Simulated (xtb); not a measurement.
# C5H5BF3P (B(phosphinine)F3) at GFN1-xTB

Aim: a geometry optimisation of C5H5BF3P (B(phosphinine)F3). 

The calculation is run with xtb 6.7.1.

7 further runs of the same task are left out: 7 set aside as unsound or not needed.

## (1) The molecule

C5H5BF3P has 15 atoms, charge 0, and is taken as a singlet. SMILES: `FB(F)(F)<-p1ccccc1`. The shape is that of a GFN2-xTB optimisation. The run starts from this shape.

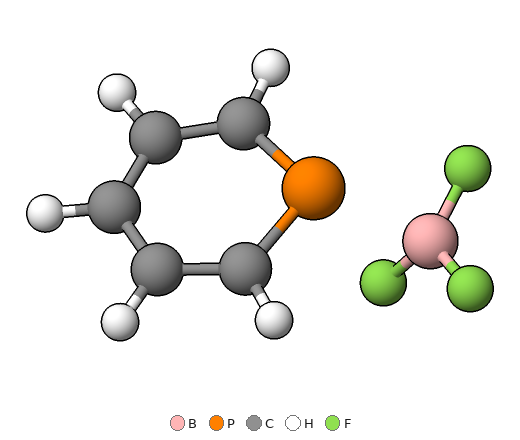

Viewed from a chosen angle; boron pink, phosphorus orange, carbon grey, hydrogen white, fluorine green.

## (2) A structure relaxation at GFN1-xTB

File detailed.inp:

```
$chrg 0
$spin 0
$end
```

File struc.xyz:

```xyz
15
start
B      0.950460     1.524720    -2.219090
P      0.584210     0.979020     0.027250
C     -1.084340     0.820440     0.465040
C     -1.615050    -0.293460     1.081580
C     -0.880010    -1.433190     1.374940
C      0.469130    -1.561370     1.076870
C      1.212100    -0.576210     0.460570
H     -1.728760     1.667500     0.267020
H     -2.667420    -0.287670     1.335000
H     -1.384630    -2.264030     1.846500
H      0.959050    -2.493810     1.326560
H      2.260260    -0.758280     0.258520
F      2.273460     1.543050    -2.265190
F      0.308410     2.679160    -2.310600
F      0.343140     0.454120    -2.724980
```

The run is started by

```bash
$ xtb -o vtight -I detailed.inp --gfn1 -- struc.xyz > xtb.out
```

The log of the run:

```text
* xtb version 6.7.1
[...]
[WARNING] Please study the warnings concerning your input carefully
-1- prog_main_parseArguments: The use of '--gfn1' is discouraged, please use '--gfn 1' next time
########################################################################
[...]
          :  # basis functions                  56          :
[...]
          :  # electrons                        54          :
[...]
          :  Hamiltonian                  GFN1-xTB          :
[...]
          :  net charge                          0          :
          :  unpaired electrons                  0          :
[...]
   *** convergence criteria satisfied after 12 iterations ***
[...]
   *** GEOMETRY OPTIMIZATION CONVERGED AFTER 68 ITERATIONS ***
[...]
   *** convergence criteria satisfied after 3 iterations ***
[...]
         ::                     SUMMARY                     ::
         :::::::::::::::::::::::::::::::::::::::::::::::::::::
         :: total energy             -32.814210111160 Eh    ::
         :: gradient norm              0.000016557819 Eh/a0 ::
         :: HOMO-LUMO gap              3.315399452823 eV    ::
         ::.................................................::
         :: SCC energy               -33.108701064082 Eh    ::
         :: -> electrostatic           0.066828376635 Eh    ::
         :: repulsion energy           0.301724977738 Eh    ::
         :: dispersion energy         -0.007234024816 Eh    ::
         :: halogen bond corr.         0.000000000000 Eh    ::
         :: add. restraining           0.000000000000 Eh    ::
         :: total charge               0.000000000000 e     ::
         :::::::::::::::::::::::::::::::::::::::::::::::::::::
[...]
        27        2.0000           -0.4453421             -12.1184 (HOMO)
        28                         -0.3235035              -8.8030 (LUMO)
[...]
     #   Z sym  total        # sym  WBO       # sym  WBO       # sym  WBO
 ---------------------------------------------------------------------------
     1   5 B    3.208 --    13 F    0.948    15 F    0.911    14 F    0.910
                             2 P    0.355
     2  15 P    3.568 --     3 C    1.393     7 C    1.379     1 B    0.355
                             5 C    0.137
     3   6 C    3.992 --     4 C    1.451     2 P    1.393     8 H    0.962
     4   6 C    3.992 --     3 C    1.451     5 C    1.425     9 H    0.969
     5   6 C    3.992 --     4 C    1.425     6 C    1.423    10 H    0.973
                             2 P    0.137
     6   6 C    3.993 --     7 C    1.452     5 C    1.423    11 H    0.969
     7   6 C    3.992 --     6 C    1.452     2 P    1.379    12 H    0.963
     8   1 H    1.003 --     3 C    0.962
     9   1 H    1.002 --     4 C    0.969
    10   1 H    1.003 --     5 C    0.973
[...]
          | TOTAL ENERGY              -32.814210111160 Eh   |
          | GRADIENT NORM               0.000016557819 Eh/α |
          | HOMO-LUMO GAP               3.315399452823 eV   |
           -------------------------------------------------
[...]
```

Standard error:

```text
normal termination of xtb
```

Wall time 2.5 s (1 thread of Intel Xeon at 2.50GHz (Skylake/Cascade Lake), shared host).

Step by step:

| step | energy from the first frame kept (eV) |
| --- | --- |
| 0 | 0.0000 |
| 3 | -0.0657 |
| 6 | -0.0688 |
| 9 | -0.0699 |
| 12 | -0.0704 |
| 15 | -0.0706 |
| 18 | -0.0708 |
| 21 | -0.0709 |
| 24 | -0.0711 |
| 27 | -0.0716 |
| 30 | -0.0712 |
| 33 | -0.0746 |
| 36 | -0.0751 |
| 39 | -0.0753 |
| 42 | -0.0754 |
| 45 | -0.0756 |
| 48 | -0.0756 |
| 51 | -0.0756 |
| 54 | -0.0757 |
| 57 | -0.0757 |
| 60 | -0.0757 |
| 63 | -0.0757 |
| 66 | -0.0757 |
| 67 | -0.0757 |

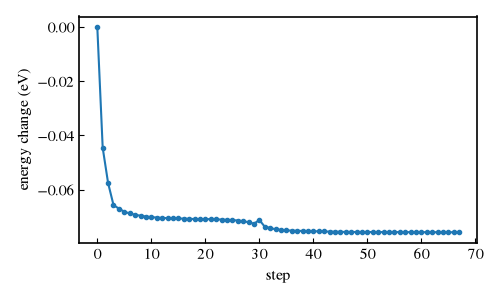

Energy along the run.

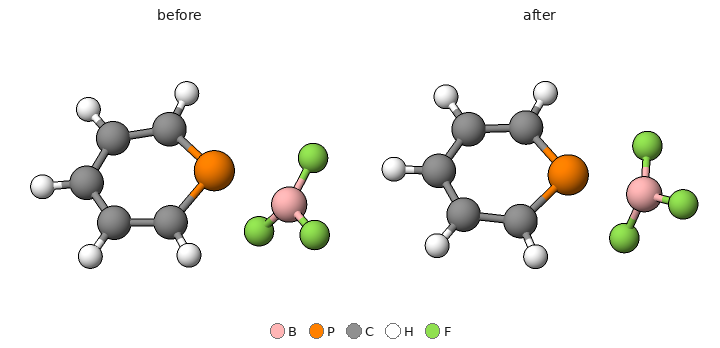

Before and after, at one scale.

After the run. Bond lengths: B1–P2 2.168 Å, P2–C3 1.727 Å, C3–C4 1.388 Å, C4–C5 1.390 Å, C5–C6 1.390 Å, P2–C7 1.731 Å, C6–C7 1.388 Å, B1–F13 1.338 Å, B1–F14 1.350 Å, B1–F15 1.350 Å, C3–H8 1.086 Å, C4–H9 1.086 Å, C5–H10 1.085 Å, C6–H11 1.087 Å, C7–H12 1.086 Å. Some angles: B1–P2–C3 115.0°, B1–P2–C7 127.3°, C3–P2–C7 101.6°, P2–B1–F13 107.8°, P2–B1–F14 96.0°, P2–B1–F15 96.4°, F13–B1–F14 117.4°, F13–B1–F15 116.9°, F14–B1–F15 116.6°, P2–C3–C4 124.2°.

## (3) Outcome

Level: GFN1-xTB.

| quantity | value |
| --- | --- |
| total energy at the end | -32.81421 Eh |
| dipole moment | 4.75 D |
| HOMO energy | -12.12 eV |
| LUMO energy | -8.80 eV |
| HOMO–LUMO gap | 3.32 eV |
| dispersion energy | -18.99 kJ/mol |

At the final geometry: Bond lengths: B1–P2 2.168 Å, P2–C3 1.727 Å, C3–C4 1.388 Å, C4–C5 1.390 Å, C5–C6 1.390 Å, P2–C7 1.731 Å, C6–C7 1.388 Å, B1–F13 1.338 Å, B1–F14 1.350 Å, B1–F15 1.350 Å, C3–H8 1.086 Å, C4–H9 1.086 Å, C5–H10 1.085 Å, C6–H11 1.087 Å, C7–H12 1.086 Å. Some angles: B1–P2–C3 115.0°, B1–P2–C7 127.3°, C3–P2–C7 101.6°, P2–B1–F13 107.8°, P2–B1–F14 96.0°, P2–B1–F15 96.4°, F13–B1–F14 117.4°, F13–B1–F15 116.9°, F14–B1–F15 116.6°, P2–C3–C4 124.2°. The optimisation took 68 steps and changed the energy by -0.076 eV. Mulliken charges run from -0.32 on F14 to +0.73 on B1.
